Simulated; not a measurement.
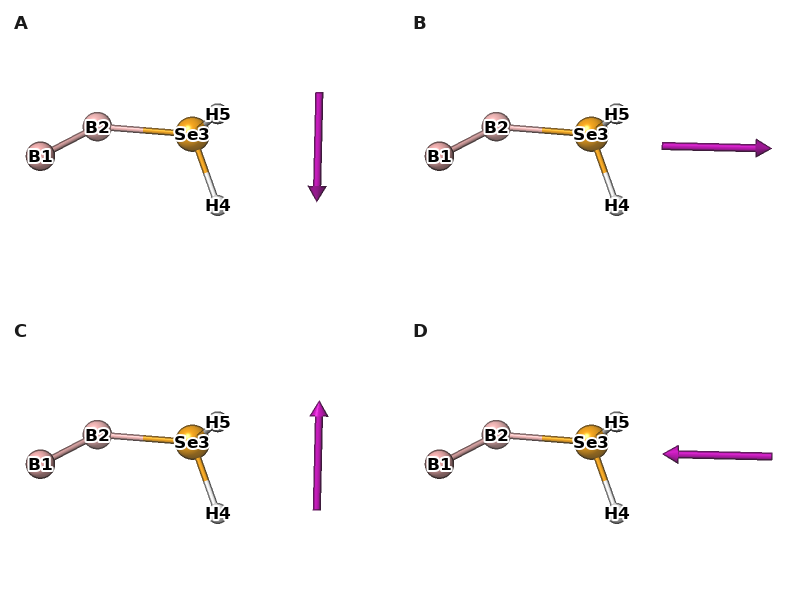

The same molecule four times, each with an arrow. Computed geometry: PBE-D4/def2-SVP optimisation. No frequency run is at hand to confirm it as a minimum. Properties computed with RKS PBE-D4/def2-SVP.

Question: Which arrow points along the dipole moment, from the negative to the positive end?

Answer: B. The dipole moment is 3.74 D; it points from the side of B1 to the side of H4, H5 (the outermost atoms at the two ends).

Timing: the run behind this (5 atoms in its input) took 13 s of wall time on 2 threads of Arm Neoverse V1. The host was shared, and the program was a development build.
